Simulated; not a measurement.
**Ga3N: geometry relaxation (part 1 of 3)**

System: Ga3N (8 atoms in the cell).
Method: DFT PBE, scalar-relativistic, plane waves, PAW.

The structure was made by swapping elements on the sites of another compound; it need not be a known phase. The run did not end well. It belongs to a series of runs on one base structure; here: Cu3Au (L1_2) type (Pm-3m, No. 221); cell x2, atoms moved at random (sigma 0.15 Å) and cell strained at random (1.5 %), then relaxed without symmetry. Figures and captions count atoms from 1; the log counts them from 0 in places.

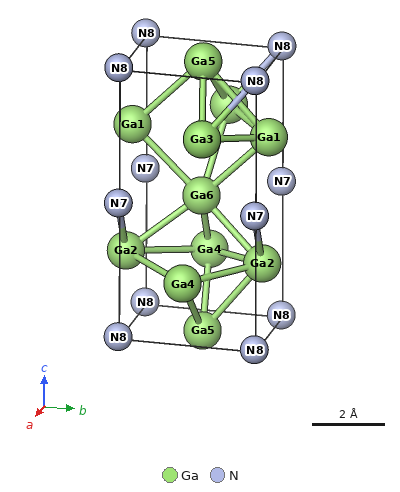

The starting structure (ball-and-stick view of the cell of the calculation, set on other vectors, seen slightly off an axis; atoms are numbered from 1 in the order of the input).

Input file:
```yaml
crystal:
  lattice:
    - [3.8974618602, -0.0031311691, -0.0867949115]
    - [-0.0031311691, 3.8243862777, -0.0244244333]
    - [-0.173589823, -0.0488488666, 7.7805177656]
  atoms:
    - { symbol: Ga, position: [0.0101178861, 0.521930697, 0.2685895013] }
    - { symbol: Ga, position: [1.0435607758, 0.456040529, 0.7308180082] }
    - { symbol: Ga, position: [0.3985327025, 0.0045741019, 0.2287749472] }
    - { symbol: Ga, position: [0.5286124915, -0.0467398794, 0.7642820376] }
    - { symbol: Ga, position: [0.4836747376, 0.4764200136, 0.0039089392] }
    - { symbol: Ga, position: [0.5106969132, 0.5620559126, 0.5147499818] }
    - { symbol: "N", position: [0.0128345211, 1.0141595569, 0.4961639657] }
    - { symbol: "N", position: [0.0119699722, 0.0115590684, 0.992712619] }
basis:
  ecutwfc: 420
kpoints:
  mp_grid: { grid: [6, 6, 4] }
hamiltonian:
  xc: pbe
scf:
  occupations: { method: gaussian, width: 0.1 }
output:
  forces: true
  stress: true
  eigenvalues: true
relax:
  adjacent_minimum: "off"
  f_tol: 0.015
  max_steps: 120
  cell: { stress_tol: 0.15 }
```

Launch command:
```bash
dft run input.yaml --threads 1 --pin off --max-ram 2560MiB --backend cpu --events-out ev --progress --plain --runs-dir out
```

The program's output:
```
Engine: dft, x86_64-unknown-linux-gnu
Pseudopotentials: kind: paw
Pseudopotential: Ga, paw, valence charge 13, recommended cutoff 420 eV (normal), Ga.paw
Pseudopotential: N, paw, valence charge 5, recommended cutoff 420 eV (normal), N.paw
Functional definition: PBE
  parameter kappa = 0.804
  parameter beta = 0.06672455060314922
  exchange = pbe_x(kappa = kappa, mu = beta*pi^2/3)
  correlation = pbe_c(beta = beta)
Crystal: 8 atoms, lattice volume = 115.909 Å³
Basis set: ecut = 420 eV, 2287 PW (Γ), exchange–correlation on 54×54×108 points (8 copies of the dense FFT grid, shifted against one another)
Bands: 53, of which v1, the nominal top of the filled ones, is band 44 counted from 1 (43 counted from 0)
Symmetry: 1 space group operations
Space group: P1 (ITA 1), of the structure as read, at distance tolerance 4.9e-5 Å
k-points: 76 of 144 (time reversal used)
Non-local potential: Ga, projectors of the file, l = 0: 2, l = 1: 2, l = 2: 3, l = 3: 1
Non-local potential: N, projectors of the file, l = 0: 2, l = 1: 2, l = 2: 1
PAW form: soft (Blöchl's): semilocal exchange-correlation on the pseudo side does not see the compensation charge
PAW one-centre angular grid: Ga, 590 points (default); XC on 64 Gauss nodes
PAW one-centre angular grid: N, 110 points (default); XC on 64 Gauss nodes
Initial density: superposition of atomic densities (neutral atoms: chi_scale 0, normalization atom), corrected by the library's trained network
Initial wavefunctions: pseudopotential atomic-orbital guess
Functional: x = pbe(κ = 0.804, μ = 0.2195149727645171), c = pbe(β = 0.06672455060314922)
SCF iter   1: F=—  HF=-23459.133195 eV  |F-HF|=—  |Δ(HF+E_count)|=         —  Δρ=2.75e-3  dr2=7.78e-3  ethr=1.77e-3  ⟨swp⟩=6.0  Hψ=13423  notcnv=0  defer=10
preconditioner: auto → Kerker (q_TF=auto, 2.606 Å⁻¹)  [metal: Δε(μ)=0.017 eV  Ē_g=14.769 eV  σ=0.100 eV  W_gap=0.09  n_scr=38 (ndim 8)  ℏωp=32.4 eV  f_vac=0.000  D(μ)=4.79/eV (n_scr^D=38)]
SCF iter   2: F=—  HF=-23459.133155 eV  |F-HF|=—  |Δ(HF+E_count)|=   4.01e-5  Δρ=1.68e-3  dr2=3.45e-3  ethr=8.85e-6  ⟨swp⟩=2.0  Hψ=5161  notcnv=0  defer=11
SCF iter   3: F=—  HF=-23459.132936 eV  |F-HF|=—  |Δ(HF+E_count)|=   2.19e-4  Δρ=4.33e-4  dr2=2.23e-4  ethr=3.92e-6  ⟨swp⟩=3.0  Hψ=7524  notcnv=0  defer=11
SCF iter   4: F=—  HF=-23459.132796 eV  |F-HF|=—  |Δ(HF+E_count)|=   1.40e-4  Δρ=2.09e-4  dr2=5.39e-5  ethr=2.53e-7  ⟨swp⟩=2.0  Hψ=7096  notcnv=0  defer=11
SCF iter   5: F=—  HF=-23459.132774 eV  |F-HF|=—  |Δ(HF+E_count)|=   2.16e-5  Δρ=4.58e-5  dr2=2.86e-6  ethr=6.13e-8  ⟨swp⟩=2.0  Hψ=4792  notcnv=0  defer=11
SCF iter   6: F=—  HF=-23459.132774 eV  |F-HF|=—  |Δ(HF+E_count)|=   3.26e-7  Δρ=1.58e-5  dr2=3.03e-7  ethr=3.25e-9  ⟨swp⟩=2.7  Hψ=7124  notcnv=0  defer=11
SCF iter   7: F=—  HF=-23459.132774 eV  |F-HF|=—  |Δ(HF+E_count)|=   7.40e-8  Δρ=8.07e-6  dr2=6.79e-8  ethr=1.14e-10  ⟨swp⟩=8.4  Hψ=16555  notcnv=0
SCF iter   8: F=-23459.132774 eV  HF=-23459.132774 eV  |F-HF|=5.84e-9  |Δ(HF+E_count)|=   5.52e-8  Δρ=2.54e-6  dr2=8.96e-9  ethr=7.72e-11  ⟨swp⟩=4.1  Hψ=14303  notcnv=0
SCF 1 converged in 8 iterations: F = -23459.132774 eV  dr2 = 8.96e-9
  greatest PAW one-centre occupation: 0.995 electrons in one spin orbital (limit 2), on the Ga atom at site 4 (counted from 0), in its partial waves of l = 2
relax step   1: F+E_penalty+E_count = -23459.13277438 eV  Δ(F+E_penalty+E_count) = +0.000e0 eV  max|allowed force component| = 1.781e0 eV/Å  Δτ_max = 0.0000 Å  P = +6.853 GPa  Ω = 115.909 Å³  (8 SCF iters, dr2 threshold 1.00e-7 eV, accepted)
Crystal: 8 atoms, lattice volume = 123.273 Å³
Basis set: ecut = 420 eV, 2431 PW (Γ), exchange–correlation on 54×54×108 points (8 copies of the dense FFT grid, shifted against one another)
Initial density: handed on by an earlier stage of this run
Initial wavefunctions: those handed on with the density
iter 1 solved again at ethr=1.79e-4 eV; its pass at ethr=3.10e-3 eV (dr2=1.57e-1 eV) is discarded
SCF iter   1: F=—  HF=-23459.972034 eV  |F-HF|=—  |Δ(HF+E_count)|=         —  Δρ=1.13e-2  dr2=1.58e-1  ethr=1.79e-4  ⟨swp⟩=1.8  Hψ=21710  notcnv=0
preconditioner: auto → Kerker (q_TF=auto, 2.579 Å⁻¹)  [metal: Δε(μ)=0.038 eV  Ē_g=14.608 eV  σ=0.100 eV  W_gap=0.21  n_scr=38 (ndim 8)  ℏωp=31.4 eV  f_vac=0.000  D(μ)=3.99/eV (n_scr^D=34)]
SCF iter   2: F=—  HF=-23459.952753 eV  |F-HF|=—  |Δ(HF+E_count)|=   1.93e-2  Δρ=6.26e-3  dr2=6.23e-2  ethr=1.79e-4  ⟨swp⟩=1.0  Hψ=4028  notcnv=0
SCF iter   3: F=—  HF=-23459.944814 eV  |F-HF|=—  |Δ(HF+E_count)|=   7.94e-3  Δρ=1.36e-3  dr2=3.41e-3  ethr=7.08e-5  ⟨swp⟩=2.7  Hψ=7938  notcnv=0
SCF iter   4: F=—  HF=-23459.943627 eV  |F-HF|=—  |Δ(HF+E_count)|=   1.19e-3  Δρ=8.18e-4  dr2=1.15e-3  ethr=3.88e-6  ⟨swp⟩=2.0  Hψ=6901  notcnv=0
SCF iter   5: F=—  HF=-23459.943381 eV  |F-HF|=—  |Δ(HF+E_count)|=   2.46e-4  Δρ=2.43e-4  dr2=2.32e-4  ethr=1.30e-6  ⟨swp⟩=2.5  Hψ=7402  notcnv=0
SCF iter   6: F=—  HF=-23459.943353 eV  |F-HF|=—  |Δ(HF+E_count)|=   2.83e-5  Δρ=6.51e-5  dr2=2.10e-5  ethr=2.63e-7  ⟨swp⟩=2.8  Hψ=7376  notcnv=0
SCF iter   7: F=—  HF=-23459.943351 eV  |F-HF|=—  |Δ(HF+E_count)|=   1.32e-6  Δρ=4.68e-5  dr2=2.21e-6  ethr=2.39e-8  ⟨swp⟩=2.0  Hψ=7373  notcnv=0
SCF iter   8: F=-23459.943349 eV  HF=-23459.943349 eV  |F-HF|=4.30e-8  |Δ(HF+E_count)|=   2.25e-6  Δρ=1.17e-5  dr2=2.26e-7  ethr=9.09e-10  ⟨swp⟩=7.2  Hψ=20255  notcnv=0
SCF 2 converged in 8 iterations: F = -23459.943349 eV  dr2 = 2.26e-7
  greatest PAW one-centre occupation: 0.995 electrons in one spin orbital (limit 2), on the Ga atom at site 5 (counted from 0), in its partial waves of l = 2
relax step   2: F+E_penalty+E_count = -23459.94334896 eV  Δ(F+E_penalty+E_count) = -8.106e-1 eV  max|allowed force component| = 8.615e-1 eV/Å  Δτ_max = 0.1925 Å  P = +0.500 GPa  Ω = 123.273 Å³  energy of the carried Pulay correction = -9.389e-3 eV  (8 SCF iters, dr2 threshold 8.00e-7 eV, accepted)
[... from here on the SCF iterations and repeated set-up lines of each step are left out, up to the last step ...]
SCF 3 converged in 8 iterations: F = -23460.697676 eV  dr2 = 2.71e-7
relax step   3: F+E_penalty+E_count = -23460.69767617 eV  Δ(F+E_penalty+E_count) = -7.543e-1 eV  max|allowed force component| = 8.225e-1 eV/Å  Δτ_max = 0.1952 Å  P = -1.115 GPa  Ω = 125.914 Å³  energy of the carried Pulay correction = -1.262e-2 eV  (8 SCF iters, dr2 threshold 8.00e-7 eV, accepted)
SCF 4 converged in 8 iterations: F = -23461.563153 eV  dr2 = 7.99e-7
relax step   4: F+E_penalty+E_count = -23461.56315330 eV  Δ(F+E_penalty+E_count) = -8.655e-1 eV  max|allowed force component| = 7.288e-1 eV/Å  Δτ_max = 0.1949 Å  P = -1.683 GPa  Ω = 128.241 Å³  energy of the carried Pulay correction = -1.540e-2 eV  (8 SCF iters, dr2 threshold 8.00e-7 eV, accepted)
SCF 5 converged in 9 iterations: F = -23462.254232 eV  dr2 = 3.48e-7
relax step   5: F+E_penalty+E_count = -23462.25423211 eV  Δ(F+E_penalty+E_count) = -6.911e-1 eV  max|allowed force component| = 6.980e-1 eV/Å  Δτ_max = 0.1950 Å  P = -0.337 GPa  Ω = 127.719 Å³  energy of the carried Pulay correction = -1.478e-2 eV  (9 SCF iters, dr2 threshold 8.00e-7 eV, accepted)
SCF 6 converged in 9 iterations: F = -23462.765635 eV  dr2 = 2.79e-7
relax step   6: F+E_penalty+E_count = -23462.76563486 eV  Δ(F+E_penalty+E_count) = -5.114e-1 eV  max|allowed force component| = 6.261e-1 eV/Å  Δτ_max = 0.1949 Å  P = +0.663 GPa  Ω = 127.471 Å³  energy of the carried Pulay correction = -1.449e-2 eV  (9 SCF iters, dr2 threshold 8.00e-7 eV, accepted)
SCF 7 converged in 9 iterations: F = -23463.180311 eV  dr2 = 1.78e-7
relax step   7: F+E_penalty+E_count = -23463.18031095 eV  Δ(F+E_penalty+E_count) = -4.147e-1 eV  max|allowed force component| = 8.258e-1 eV/Å  Δτ_max = 0.2000 Å  P = +0.357 GPa  Ω = 128.936 Å³  energy of the carried Pulay correction = -1.623e-2 eV  (9 SCF iters, dr2 threshold 8.00e-7 eV, accepted)
SCF 8 converged in 9 iterations: F = -23463.514150 eV  dr2 = 3.60e-7
relax step   8: F+E_penalty+E_count = -23463.51415005 eV  Δ(F+E_penalty+E_count) = -3.338e-1 eV  max|allowed force component| = 5.493e-1 eV/Å  Δτ_max = 0.2000 Å  P = +0.689 GPa  Ω = 128.636 Å³  energy of the carried Pulay correction = -1.587e-2 eV  (9 SCF iters, dr2 threshold 8.00e-7 eV, accepted)
SCF 9 converged in 9 iterations: F = -23463.885333 eV  dr2 = 2.74e-7
relax step   9: F+E_penalty+E_count = -23463.88533330 eV  Δ(F+E_penalty+E_count) = -3.712e-1 eV  max|allowed force component| = 3.915e-1 eV/Å  Δτ_max = 0.2000 Å  P = +0.162 GPa  Ω = 127.983 Å³  energy of the carried Pulay correction = -1.510e-2 eV  (9 SCF iters, dr2 threshold 8.00e-7 eV, accepted)
SCF 10 converged in 9 iterations: F = -23464.184299 eV  dr2 = 1.18e-7
relax step  10: F+E_penalty+E_count = -23464.18429878 eV  Δ(F+E_penalty+E_count) = -2.990e-1 eV  max|allowed force component| = 3.192e-1 eV/Å  Δτ_max = 0.1891 Å  P = +0.134 GPa  Ω = 126.221 Å³  energy of the carried Pulay correction = -1.299e-2 eV  (9 SCF iters, dr2 threshold 8.00e-7 eV, accepted)
SCF 11 converged in 9 iterations: F = -23464.308545 eV  dr2 = 4.83e-7
relax step  11: F+E_penalty+E_count = -23464.30854537 eV  Δ(F+E_penalty+E_count) = -1.242e-1 eV  max|allowed force component| = 9.875e-1 eV/Å  Δτ_max = 0.1955 Å  P = +1.225 GPa  Ω = 124.005 Å³  energy of the carried Pulay correction = -1.029e-2 eV  (9 SCF iters, dr2 threshold 8.00e-7 eV, accepted)
SCF 12 converged in 8 iterations: F = -23464.496704 eV  dr2 = 6.59e-7
relax step  12: F+E_penalty+E_count = -23464.49670355 eV  Δ(F+E_penalty+E_count) = -1.882e-1 eV  max|allowed force component| = 4.894e-1 eV/Å  Δτ_max = 0.2000 Å  P = +0.383 GPa  Ω = 123.321 Å³  energy of the carried Pulay correction = -9.448e-3 eV  (8 SCF iters, dr2 threshold 8.00e-7 eV, accepted)
SCF 13 converged in 9 iterations: F = -23464.577354 eV  dr2 = 1.82e-7
relax step  13: F+E_penalty+E_count = -23464.57735445 eV  Δ(F+E_penalty+E_count) = -8.065e-2 eV  max|allowed force component| = 5.040e-1 eV/Å  Δτ_max = 0.1945 Å  P = +0.254 GPa  Ω = 123.028 Å³  energy of the carried Pulay correction = -9.085e-3 eV  (9 SCF iters, dr2 threshold 8.00e-7 eV, accepted)
SCF 14 converged in 9 iterations: F = -23464.682605 eV  dr2 = 2.50e-7
relax step  14: F+E_penalty+E_count = -23464.68260480 eV  Δ(F+E_penalty+E_count) = -1.053e-1 eV  max|allowed force component| = 2.345e-1 eV/Å  Δτ_max = 0.2000 Å  P = -0.517 GPa  Ω = 123.024 Å³  energy of the carried Pulay correction = -9.081e-3 eV  (9 SCF iters, dr2 threshold 8.00e-7 eV, accepted)
SCF 15 converged in 9 iterations: F = -23464.711348 eV  dr2 = 7.25e-8
relax step  15: F+E_penalty+E_count = -23464.71134790 eV  Δ(F+E_penalty+E_count) = -2.874e-2 eV  max|allowed force component| = 3.228e-1 eV/Å  Δτ_max = 0.1746 Å  P = -0.005 GPa  Ω = 122.106 Å³  energy of the carried Pulay correction = -7.939e-3 eV  (9 SCF iters, dr2 threshold 8.00e-7 eV, accepted)
SCF 16 converged in 9 iterations: F = -23464.768104 eV  dr2 = 2.23e-7
relax step  16: F+E_penalty+E_count = -23464.76810362 eV  Δ(F+E_penalty+E_count) = -5.676e-2 eV  max|allowed force component| = 2.178e-1 eV/Å  Δτ_max = 0.2000 Å  P = +0.582 GPa  Ω = 121.945 Å³  energy of the carried Pulay correction = -7.738e-3 eV  (9 SCF iters, dr2 threshold 8.00e-7 eV, accepted)
SCF 17 converged in 9 iterations: F = -23464.761403 eV  dr2 = 1.14e-7
relax step  17: F+E_penalty+E_count = -23464.76140263 eV  Δ(F+E_penalty+E_count) = +6.701e-3 eV  max|allowed force component| = 4.112e-1 eV/Å  Δτ_max = 0.1411 Å  P = +0.114 GPa  Ω = 122.731 Å³  energy of the carried Pulay correction = -8.717e-3 eV  (9 SCF iters, dr2 threshold 8.00e-7 eV, rejected (line search))
SCF 18 converged in 12 iterations: F = -23464.780275 eV  dr2 = 2.37e-10
relax step  18: F+E_penalty+E_count = -23464.78027461 eV  Δ(F+E_penalty+E_count) = -1.217e-2 eV  max|allowed force component| = 5.629e-2 eV/Å  Δτ_max = 0.0626 Å  P = -0.286 GPa  Ω = 122.686 Å³  energy of the carried Pulay correction = -8.661e-3 eV  (12 SCF iters, accepted)
SCF 19 converged in 8 iterations: F = -23464.782695 eV  dr2 = 4.57e-7
relax step  19: F+E_penalty+E_count = -23464.78269497 eV  Δ(F+E_penalty+E_count) = -2.420e-3 eV  max|allowed force component| = 8.699e-2 eV/Å  Δτ_max = 0.1000 Å  P = +0.266 GPa  Ω = 122.865 Å³  energy of the carried Pulay correction = -8.884e-3 eV  (8 SCF iters, dr2 threshold 8.00e-7 eV, accepted)
SCF 20 converged in 6 iterations: F = -23464.787264 eV  dr2 = 6.14e-7
relax step  20: F+E_penalty+E_count = -23464.78726379 eV  Δ(F+E_penalty+E_count) = -4.569e-3 eV  max|allowed force component| = 4.736e-2 eV/Å  Δτ_max = 0.0279 Å  P = +0.052 GPa  Ω = 122.821 Å³  energy of the carried Pulay correction = -8.830e-3 eV  (6 SCF iters, dr2 threshold 8.00e-7 eV, accepted)
SCF 21 converged in 9 iterations: F = -23464.791436 eV  dr2 = 3.78e-8
relax step  21: F+E_penalty+E_count = -23464.79143613 eV  Δ(F+E_penalty+E_count) = -4.172e-3 eV  max|allowed force component| = 5.316e-2 eV/Å  Δτ_max = 0.0555 Å  P = +0.126 GPa  Ω = 123.034 Å³  energy of the carried Pulay correction = -9.093e-3 eV  (9 SCF iters, dr2 threshold 1.40e-7 eV, accepted)
SCF 22 converged in 9 iterations: F = -23464.834416 eV  dr2 = 2.54e-7
relax step  22: F+E_penalty+E_count = -23464.83441613 eV  Δ(F+E_penalty+E_count) = -4.298e-2 eV  max|allowed force component| = 3.011e-1 eV/Å  Δτ_max = 0.1575 Å  P = -0.290 GPa  Ω = 124.312 Å³  energy of the carried Pulay correction = -1.067e-2 eV  (9 SCF iters, dr2 threshold 3.90e-7 eV, accepted)
SCF 23 converged in 9 iterations: F = -23465.002087 eV  dr2 = 7.80e-7
relax step  23: F+E_penalty+E_count = -23465.00208694 eV  Δ(F+E_penalty+E_count) = -1.677e-1 eV  max|allowed force component| = 4.094e-1 eV/Å  Δτ_max = 0.2000 Å  P = +0.930 GPa  Ω = 124.687 Å³  energy of the carried Pulay correction = -1.113e-2 eV  (9 SCF iters, dr2 threshold 8.00e-7 eV, accepted)
SCF 24 converged in 8 iterations: F = -23465.165235 eV  dr2 = 5.79e-7
relax step  24: F+E_penalty+E_count = -23465.16523505 eV  Δ(F+E_penalty+E_count) = -1.631e-1 eV  max|allowed force component| = 4.269e-1 eV/Å  Δτ_max = 0.1953 Å  P = -0.033 GPa  Ω = 126.750 Å³  energy of the carried Pulay correction = -1.362e-2 eV  (8 SCF iters, dr2 threshold 8.00e-7 eV, accepted)
Crystal: 8 atoms, lattice volume = 128.025 Å³
Basis set: ecut = 420 eV, 2509 PW (Γ), exchange–correlation on 54×54×108 points (8 copies of the dense FFT grid, shifted against one another)
iter 1 solved again at ethr=7.34e-5 eV; its pass at ethr=3.10e-3 eV (dr2=6.46e-2 eV) is discarded
```

Time and hardware: the PBE cell relaxation behind this (8 atoms in its input) was stopped at its time limit after 21 min of wall time on one thread of Intel Xeon Platinum 8488C (Sapphire Rapids), with a peak memory of 0.7 GiB. The host was shared, and the program was a development build.
